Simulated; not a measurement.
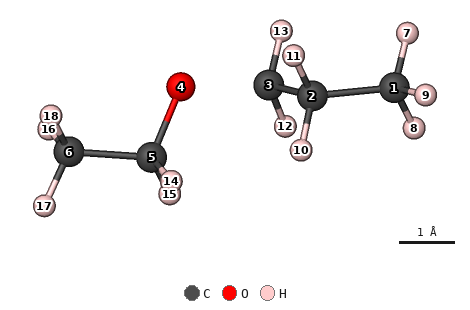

Fig. 1: The structure (ball-and-stick view, seen at an oblique angle; atoms are numbered from 1 in the order of the input). Sticks are drawn by distance; a stretched bond gets none, so the picture shows separate pieces. Bond lengths as drawn: C–C 1.51 to 1.52 Å, C–H 1.09 to 1.10 Å and C–O 1.41 Å.

**Single-point calculation of C$_{5}$H$_{12}$O**

System: C$_{5}$H$_{12}$O.
Method: wB97X/6-31G*, RKS.

A bond length was changed on purpose from its optimised value.

The input:
```yaml
crystal:
  periodic: [false, false, false]
  atoms:
    - {symbol: C, position_ang: [-1.855892, -0.804633, 2.288691]}
    - {symbol: C, position_ang: [-0.661822, -0.720623, 1.353721]}
    - {symbol: C, position_ang: [-1.071712, -0.253603, -0.032229]}
    - {symbol: O, position_ang: [0.128410, -0.249130, -1.114870]}
    - {symbol: C, position_ang: [1.036530, 0.814610, -0.967920]}
    - {symbol: C, position_ang: [2.003410, 0.782220, -2.124230]}
    - {symbol: H, position_ang: [-2.608492, -1.500753, 1.907721]}
    - {symbol: H, position_ang: [-2.338402, 0.169917, 2.405361]}
    - {symbol: H, position_ang: [-1.561162, -1.147563, 3.282341]}
    - {symbol: H, position_ang: [0.085508, -0.040053, 1.773021]}
    - {symbol: H, position_ang: [-0.180252, -1.699063, 1.260281]}
    - {symbol: H, position_ang: [-1.526912, 0.748337, 0.030371]}
    - {symbol: H, position_ang: [-1.832642, -0.930653, -0.432689]}
    - {symbol: H, position_ang: [1.583010, 0.736090, -0.017410]}
    - {symbol: H, position_ang: [0.488160, 1.769910, -0.948680]}
    - {symbol: H, position_ang: [1.471420, 0.882260, -3.072250]}
    - {symbol: H, position_ang: [2.724160, 1.598770, -2.041480]}
    - {symbol: H, position_ang: [2.551580, -0.161880, -2.137820]}
basis:
  gaussian: {orbitals: 6-31G_st_-spherical.json}
magnetization: {spin_polarized: false, initial_magnetization: 0}
hamiltonian: {xc: {name: wB97X}}
accuracy: high
output: {orbitals: {seedname: orbitals}}
```

Machine: 1 thread of Arm Neoverse V2, 24 GiB of memory available, shared host.

Run as:
```bash
dft run run.yaml --threads 1 --pin off --max-ram 3480MiB --events-out events.jsonl --progress --plain --runs-dir runs
```

Output:
```
Functional definition: wB97X
  name "wB97X"
  parameter omega = 0.3/bohr
  parameter cx = 0.157706
  parameter cx1 = 0.726479
  parameter cx2 = 1.04760
  parameter cx3 = -5.70635
  parameter cx4 = 13.2794
  parameter css1 = -4.33879
  parameter css2 = 18.2308
  parameter css3 = -31.7430
  parameter css4 = 17.2901
  parameter cos1 = 2.37031
  parameter cos2 = -11.3995
  parameter cos3 = 6.58405
  parameter cos4 = -3.78132
  exchange = spin_sum(e_x_unif_sr(omega)*poly(b97_u_x, 1 - cx, cx1, cx2, cx3, cx4)) + cx*exact_x_sr(omega)
      + exact_x_lr(omega)
  correlation = spin_sum(e_c_pw_same_spin*poly(b97_u_same, 1, css1, css2, css3, css4))
      + integral(e_c_pw_opposite_spin*poly(b97_u_opposite, 1, cos1, cos2, cos3, cos4))
2812 factors; integrals over basis functions are off by at most 1.7e-8 eV
467 factors; integrals over basis functions are off by at most 2.3e-9 eV
mean field evaluation 1: about -7421.4945 eV, gradient 4.1e1 eV
mean field evaluation 2: about -7422.8179 eV, gradient 3.5e1 eV
mean field evaluation 4: about -7425.0661 eV, gradient 1.8e0 eV
mean field evaluation 8: about -7425.3614 eV, gradient 1.2e-1 eV
mean field evaluation 16: about -7425.3614 eV, gradient 5.9e-5 eV
mean field -7425.36141134 eV, -272.8769987761 hartree, gradient 5.4e-8 eV, S^2 0.000000; 0 other end points of the search recorded, 0 dependent functions left out
reference -7425.36140854 eV, -272.8769986731 hartree; 25, 25 occupied and 83, 83 virtual orbitals, 2812 factors
Total energy: -7425.36140854 eV, -272.8769986731 hartree
```

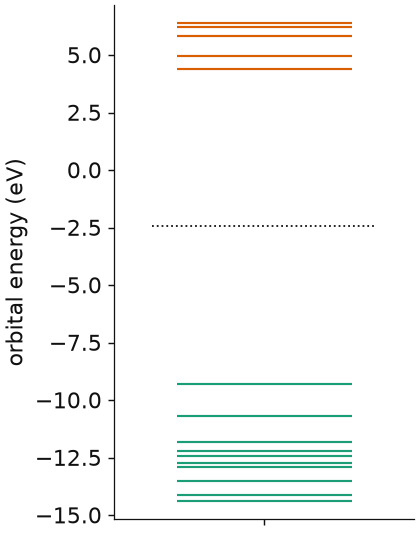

Fig. 2: Orbital energies near the frontier; the dotted line parts filled from empty levels, and levels within 0.02 eV of each other stand side by side. Highest filled −9.28 eV, lowest empty 4.38 eV, 13.66 eV apart.

Summary:

| quantity | value |
| --- | --- |
| outcome | converged |
| total energy | −272.876999 hartree |
| basis functions | 108 |
| SCF solution under orbital rotations | stable |
| HOMO | −9.28 eV |
| LUMO | 4.38 eV |
| wall time | 50 s |
| peak memory | 0.79 GiB |
